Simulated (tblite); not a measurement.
# Run report: C₅H₁₁AlFN, geometry relaxation (part 1 of 4)

C₅H₁₁AlFN, SMILES C=CC[N](CC)[AlH][F], computed with GFN2-xTB geometry optimisation, gas phase (tblite 0.8.0).

It belongs to a series of runs on one base structure; here: Ga replaced by Al.

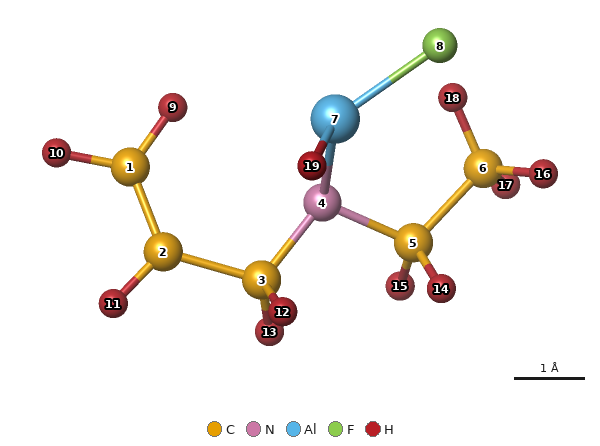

Fig. 1: The starting structure (ball-and-stick view, seen at a tilt; atoms are numbered from 1 in the order of the input). Sticks mark near contacts. Bond lengths as drawn: Al–F 1.83 Å, Al–H 1.62 Å, Al–N 1.94 Å, C–C 1.33 to 1.51 Å, C–H 1.07 to 1.13 Å and C–N 1.45 to 1.46 Å.

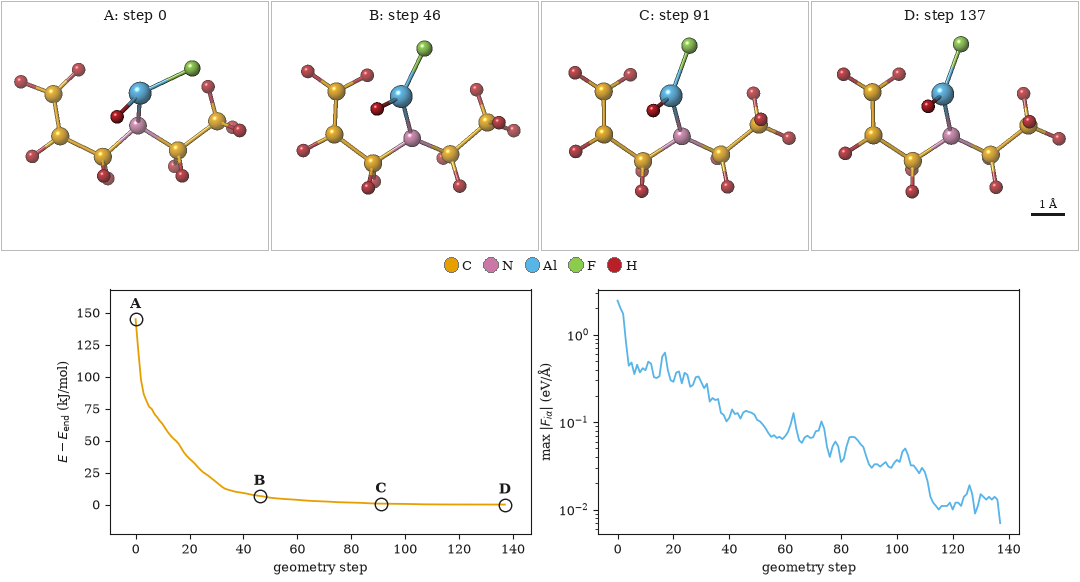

Fig. 2: Frames of the relaxation (ball-and-stick view, seen at a tilt) above the curves, on which the letters mark them (steps are counted from 0).

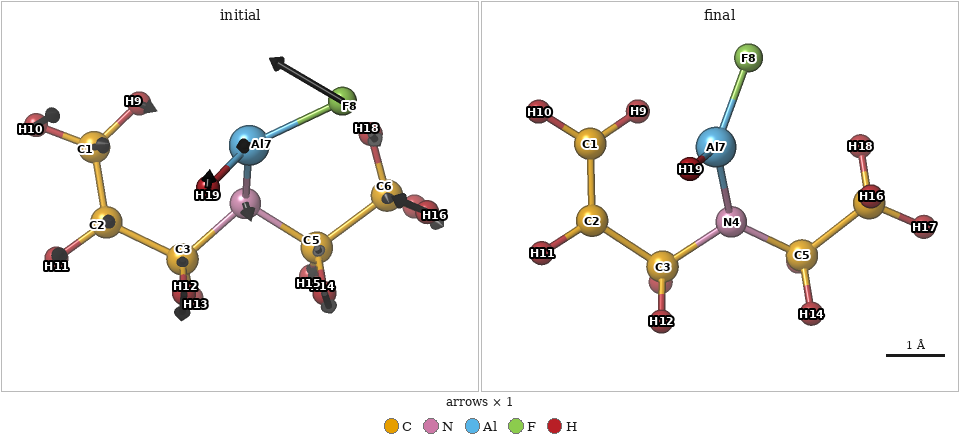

Fig. 3: Before (left) and after (right) the relaxation, at one scale (ball-and-stick view, seen at a tilt). The black arrows give the displacements, at true length. The largest move after the best rigid fit is that of F8, 1.72 Å. By element the largest moves are F 1.72 Å, H 1.04 Å, C 0.53 Å, N 0.37 Å, Al 0.35 Å. Distances before and after: Al7–F8 1.834 → 1.653 Å, N4–Al7 1.939 → 1.811 Å, Al7–H19 1.622 → 1.523 Å, C3–H12 1.125 → 1.101 Å. Among the angles that change: C5–N4–Al7 109.1° → 130.8°, C3–N4–C5 106.7° → 114.1°, N4–Al7–F8 116.2° → 122.9°. Over 137 geometry steps the energy falls by 144.9 kJ/mol. The largest force component goes from 2.5 to 0.007 eV/Å. (Atoms are counted from 1 in the order of the input.)

These pictures come from the run below.

Input:
```
{"job": {"kind": "relax", "xc": "GFN2-xTB", "basis": "xTB"}, "charge": 0, "multiplicity": 1}
C      2.649700     0.383300     0.781700
C      2.313200     0.183000    -0.493500
C      0.969800    -0.164300    -0.976500
N     -0.008500    -0.206300     0.099000
C     -1.211500    -0.828000    -0.452000
C     -2.310000    -0.936500     0.584400
Al    -0.435100     1.594300     0.677900
F     -2.052500     1.815200     1.513600
H      1.960200     0.334100     1.624600
H      3.668500     0.610700     1.052200
H      3.096100     0.267700    -1.215900
H      0.662900     0.570200    -1.771100
H      1.000100    -1.182900    -1.397600
H     -1.576100    -0.371100    -1.370800
H     -0.887900    -1.877400    -0.696400
H     -3.195200    -0.449500     0.209400
H     -2.533800    -2.006500     0.693900
H     -2.005900    -0.473300     1.546800
H     -0.113800     2.746600    -0.417300
```

The first line tells a small driver script what to run in tblite; the rest is the geometry in Å.

Run as:
```bash
OMP_NUM_THREADS=1 python <driver script> task.json out
```

What the program printed:
```
step      E/eV     max force
  0    -682.26653    2.610
  1    -682.52472    2.135
  2    -682.75943    2.292
  3    -682.87372    0.844
  4    -682.92780    0.469
  5    -682.97601    0.488
  6    -682.99427    0.422
  7    -683.03519    0.551
  8    -683.06143    0.444
  9    -683.09178    0.514
 10    -683.11618    0.529
 11    -683.15080    0.545
 12    -683.18276    0.517
 13    -683.21055    0.395
 14    -683.23383    0.391
 15    -683.25292    0.379
 16    -683.27734    0.564
 17    -683.31392    0.633
 18    -683.34886    0.448
 19    -683.37493    0.380
 20    -683.39766    0.310
 21    -683.41673    0.375
 22    -683.43791    0.421
 23    -683.46328    0.330
 24    -683.48581    0.417
 25    -683.50599    0.388
 26    -683.52082    0.331
 27    -683.53570    0.304
 28    -683.55344    0.327
 29    -683.57111    0.341
 30    -683.58803    0.286
 31    -683.60546    0.334
 32    -683.62380    0.368
 33    -683.63821    0.251
 34    -683.64647    0.198
 35    -683.65267    0.205
 36    -683.65925    0.220
 37    -683.66473    0.140
 38    -683.66855    0.134
 39    -683.67160    0.113
 40    -683.67504    0.134
 41    -683.67915    0.173
 42    -683.68410    0.160
 43    -683.68877    0.159
 44    -683.69276    0.163
 45    -683.69596    0.133
 46    -683.69875    0.140
 47    -683.70171    0.138
 48    -683.70527    0.164
 49    -683.70940    0.151
 50    -683.71332    0.132
 51    -683.71619    0.120
 52    -683.71829    0.103
 53    -683.72018    0.095
 54    -683.72194    0.078
 55    -683.72336    0.076
 56    -683.72455    0.083
 57    -683.72577    0.084
 58    -683.72723    0.085
 59    -683.72895    0.087
 60    -683.73079    0.104
 61    -683.73264    0.081
 62    -683.73447    0.095
 63    -683.73595    0.144
 64    -683.73763    0.102
 65    -683.73896    0.070
 66    -683.73998    0.059
 67    -683.74068    0.069
 68    -683.74167    0.075
 69    -683.74267    0.070
 70    -683.74364    0.067
 71    -683.74449    0.080
 72    -683.74552    0.080
 73    -683.74689    0.102
 74    -683.74840    0.086
 75    -683.74952    0.064
 76    -683.75013    0.059
 77    -683.75062    0.055
 78    -683.75121    0.063
 79    -683.75186    0.058
 80    -683.75240    0.042
 81    -683.75279    0.046
 82    -683.75318    0.056
 83    -683.75402    0.072
 84    -683.75524    0.069
 85    -683.75663    0.069
 86    -683.75784    0.078
 87    -683.75890    0.072
 88    -683.75987    0.069
 89    -683.76061    0.043
 90    -683.76101    0.039
 91    -683.76122    0.036
 92    -683.76142    0.040
 93    -683.76166    0.039
 94    -683.76195    0.034
 95    -683.76218    0.037
 96    -683.76244    0.038
 97    -683.76276    0.040
 98    -683.76306    0.038
 99    -683.76334    0.041
100    -683.76363    0.042
101    -683.76401    0.047
102    -683.76458    0.047
103    -683.76534    0.053
104    -683.76602    0.044
105    -683.76642    0.041
106    -683.76662    0.042
107    -683.76679    0.036
108    -683.76704    0.033
109    -683.76735    0.039
110    -683.76761    0.030
111    -683.76775    0.023
112    -683.76781    0.017
113    -683.76787    0.014
114    -683.76794    0.014
115    -683.76799    0.013
116    -683.76802    0.015
117    -683.76805    0.011
118    -683.76809    0.012
119    -683.76812    0.013
120    -683.76817    0.015
121    -683.76821    0.014
122    -683.76824    0.013
123    -683.76826    0.012
124    -683.76830    0.016
125    -683.76834    0.016
126    -683.76839    0.020
127    -683.76843    0.017
128    -683.76845    0.011
129    -683.76848    0.013
130    -683.76851    0.017
131    -683.76855    0.016
132    -683.76860    0.015
133    -683.76863    0.015
134    -683.76867    0.015
135    -683.76872    0.016
136    -683.76876    0.014
137    -683.76878    0.008
```

Trajectory as extended XYZ (Å, eV, eV/Å), 42 of the 138 frames kept, from step=0 to step=137:
```
19
Properties=species:S:1:pos:R:3:forces:R:3 step=0 energy=-682.26653
C     2.6497    0.3833    0.7817   -0.1830   0.1830  -0.2510
C     2.3132    0.1830   -0.4935    0.6050   0.3320   1.3290
C     0.9698   -0.1643   -0.9765   -0.3810   0.1630   0.0540
N    -0.0085   -0.2063    0.0990   -0.6200   1.6300  -0.2710
C    -1.2115   -0.8280   -0.4520    0.6800  -1.2200   0.4370
C    -2.3100   -0.9365    0.5844   -0.1750  -0.4100   0.3050
Al   -0.4351    1.5943    0.6779   -1.9980  -0.7330  -0.1770
F    -2.0525    1.8152    1.5136    2.4600   0.1700  -0.8540
H     1.9602    0.3341    1.6246   -0.1000  -0.1450  -0.3130
H     3.6685    0.6107    1.0522   -0.0110   0.0360  -0.0260
H     3.0961    0.2677   -1.2159    0.1910  -0.0580  -0.5190
H     0.6629    0.5702   -1.7711    0.2510  -0.5840   0.1660
H     1.0001   -1.1829   -1.3976    0.0830   0.2450  -0.2750
H    -1.5761   -0.3711   -1.3708    0.0810   0.1530  -0.1700
H    -0.8879   -1.8774   -0.6964   -0.2300   0.5580  -0.1800
H    -3.1952   -0.4495    0.2094   -0.3310   0.2230   0.1610
H    -2.5338   -2.0065    0.6939   -0.1080   0.4500   0.4440
H    -2.0059   -0.4733    1.5468   -0.1710  -0.5590  -0.6190
H    -0.1138    2.7466   -0.4173   -0.0420  -0.4320   0.7600
19
Properties=species:S:1:pos:R:3:forces:R:3 step=3 energy=-682.87372
C     2.6523    0.3989    0.7920    0.1750   0.1480   0.3370
C     2.3322    0.1946   -0.4656   -0.0960  -0.0100  -0.5140
C     0.9676   -0.1526   -0.9619    0.2180   0.1030   0.1440
N    -0.0474   -0.1235    0.0792   -0.1820   0.0220  -0.2670
C    -1.1984   -0.8563   -0.4364   -0.2990   0.2230  -0.2670
C    -2.3220   -0.9509    0.5827   -0.1190   0.0020  -0.1670
Al   -0.5280    1.5539    0.6448    0.1780   0.0160  -0.8250
F    -1.9253    1.8313    1.4777    0.2560   0.3290   0.2700
H     1.9492    0.3256    1.6099   -0.1530  -0.0400  -0.0640
H     3.6705    0.6145    1.0546    0.1170   0.1010   0.1710
H     3.0984    0.2634   -1.2358   -0.1720  -0.0430   0.0830
H     0.6790    0.5409   -1.7686    0.2300  -0.0630  -0.1880
H     1.0049   -1.1650   -1.4091    0.0380   0.2200   0.1350
H    -1.5662   -0.3750   -1.3661    0.0410  -0.2410   0.1240
H    -0.8894   -1.8684   -0.7099    0.2110  -0.1290  -0.0420
H    -3.2087   -0.4399    0.2216   -0.0930   0.0390   0.1000
H    -2.5470   -1.9955    0.7250   -0.2760  -0.2010   0.2900
H    -2.0124   -0.5030    1.5224    0.0250  -0.1480   0.0780
H    -0.1190    2.7162   -0.3640   -0.1000  -0.3270   0.6020
19
Properties=species:S:1:pos:R:3:forces:R:3 step=7 energy=-683.03519
C     2.6650    0.4184    0.8041   -0.0540  -0.0270  -0.1570
C     2.3382    0.2114   -0.4594   -0.0060   0.0400   0.0480
C     0.9783   -0.1345   -0.9635    0.0240  -0.0460  -0.0390
N    -0.0770   -0.1136    0.0323   -0.1230   0.1110   0.0150
C    -1.2225   -0.8798   -0.4591   -0.1190   0.1240  -0.0830
C    -2.3447   -0.9697    0.5778    0.0340   0.0090  -0.0830
Al   -0.5535    1.5467    0.5567    0.0630  -0.2290   0.2720
F    -1.8356    1.8969    1.5185   -0.0350   0.1870   0.3220
H     1.9282    0.3202    1.5882   -0.0320   0.0550   0.0520
H     3.6817    0.6341    1.0872   -0.0740   0.0480   0.0920
H     3.0846    0.2580   -1.2425    0.0330   0.0510   0.0300
H     0.7316    0.5288   -1.8065    0.1210   0.0980  -0.1450
H     1.0195   -1.1423   -1.3905    0.1370  -0.1980  -0.0450
H    -1.5832   -0.4085   -1.3868   -0.1770  -0.2890  -0.0460
H    -0.8624   -1.8762   -0.7169   -0.0050  -0.3010  -0.0420
H    -3.2318   -0.4321    0.2431    0.0590  -0.0730   0.0740
H    -2.5983   -2.0071    0.7715   -0.1310  -0.0240  -0.0540
H    -2.0102   -0.5369    1.5186    0.0630   0.0120   0.0120
H    -0.1178    2.6954   -0.2802    0.2210   0.4540  -0.2210
19
Properties=species:S:1:pos:R:3:forces:R:3 step=10 energy=-683.11618
C     2.6672    0.4312    0.8076   -0.1440   0.0010   0.0510
C     2.3382    0.2307   -0.4533   -0.0580  -0.0880  -0.1850
C     0.9825   -0.1277   -0.9873    0.0430  -0.1110   0.0570
N    -0.1086   -0.1163   -0.0163   -0.2000   0.3930  -0.2920
C    -1.2500   -0.9172   -0.4916    0.0600   0.0310   0.0430
C    -2.3589   -0.9915    0.5767    0.0940   0.0330  -0.0950
Al   -0.5719    1.5416    0.5479    0.2440   0.3080   0.1170
F    -1.7586    1.9821    1.6054    0.0680  -0.0250   0.1470
H     1.9116    0.3277    1.5713   -0.0620   0.0730   0.1560
H     3.6725    0.6590    1.1307   -0.1580  -0.0070  -0.0840
H     3.0796    0.2632   -1.2425    0.0860   0.1090   0.0640
H     0.8008    0.5343   -1.8615   -0.0760  -0.1860   0.1880
H     1.0551   -1.1548   -1.3749    0.0710   0.0070  -0.1220
H    -1.6392   -0.4801   -1.4324   -0.0300  -0.3640   0.1940
H    -0.8456   -1.9121   -0.7210   -0.2360  -0.1290   0.0060
H    -3.2455   -0.4357    0.2709    0.1020   0.0110  -0.0140
H    -2.6625   -2.0143    0.7949    0.0810   0.0040  -0.1840
H    -1.9973   -0.5636    1.5144    0.0890   0.0050  -0.0900
H    -0.0794    2.7526   -0.2464    0.0260  -0.0650   0.0430
19
Properties=species:S:1:pos:R:3:forces:R:3 step=13 energy=-683.21055
C     2.6382    0.4406    0.8088   -0.1430   0.0610   0.1270
C     2.3311    0.2353   -0.4586   -0.0220  -0.0290   0.2110
C     0.9878   -0.1403   -1.0072   -0.0950   0.0640  -0.1080
N    -0.1671   -0.0565   -0.1050    0.0490  -0.0700  -0.1800
C    -1.2633   -0.9516   -0.5111    0.0540  -0.2010   0.0510
C    -2.3550   -1.0065    0.5655   -0.0410  -0.0180   0.1570
Al   -0.5480    1.5844    0.5799    0.1220   0.2660  -0.1100
F    -1.6775    2.0515    1.7109    0.3280  -0.1900  -0.1120
H     1.8864    0.3487    1.5829   -0.1050   0.0120  -0.0060
H     3.6328    0.6805    1.1537   -0.0870   0.0090  -0.1410
H     3.0922    0.2883   -1.2309   -0.0270   0.0340   0.1020
H     0.8487    0.5111   -1.8853   -0.1190  -0.1460  -0.1020
H     1.0980   -1.1729   -1.3824   -0.1880   0.1100   0.0520
H    -1.7031   -0.6076   -1.4517   -0.0570  -0.0190  -0.1660
H    -0.8703   -1.9668   -0.7184    0.0430   0.2430   0.2670
H    -3.2377   -0.4358    0.2912    0.0470   0.1910  -0.1350
H    -2.7022   -2.0181    0.7770    0.2150  -0.0130  -0.1300
H    -1.9681   -0.5850    1.4952    0.0800  -0.0530  -0.0130
H    -0.0329    2.8100   -0.2221   -0.0560  -0.2510   0.2380
19
Properties=species:S:1:pos:R:3:forces:R:3 step=17 energy=-683.31392
C     2.5778    0.4697    0.8382   -0.0970  -0.0280  -0.1180
C     2.3021    0.2414   -0.4316   -0.2960   0.1330  -0.2470
C     0.9749   -0.1313   -1.0438   -0.0570  -0.0320  -0.0370
N    -0.2318   -0.0016   -0.2241   -0.0540  -0.0030   0.1980
C    -1.2854   -0.9865   -0.5324   -0.0560   0.3580  -0.1440
C    -2.3585   -1.0145    0.5669    0.1590   0.1520  -0.2610
Al   -0.5037    1.6212    0.5594    0.0960  -0.6250  -0.0360
F    -1.4931    2.0790    1.7946   -0.0150  -0.1350   0.1630
H     1.8190    0.3701    1.5988   -0.1170   0.0380   0.1260
H     3.5793    0.7107    1.1532   -0.0880   0.0340   0.1020
H     3.0869    0.3164   -1.1830   -0.1040  -0.0380   0.1590
H     0.8765    0.4603   -1.9612    0.0140   0.0890  -0.1490
H     1.0882   -1.1708   -1.3739   -0.1150  -0.1620   0.0280
H    -1.7705   -0.7484   -1.4997    0.1670  -0.0690   0.1680
H    -0.8545   -1.9838   -0.6460    0.2560  -0.0920   0.1100
H    -3.2112   -0.3909    0.2881    0.1350  -0.0570   0.1260
H    -2.7008   -2.0321    0.7411   -0.0530   0.0750  -0.0280
H    -1.9200   -0.6260    1.4840   -0.0350  -0.0140   0.0810
H     0.0150    2.8265   -0.1362    0.2600   0.3760  -0.2400
```

Timing: the GFN2-xTB geometry optimisation behind this (19 atoms in its input) took 1.8 s on one thread of Arm Neoverse N1, with a peak memory of 0.18 GiB. The host was shared, so the time is rough.
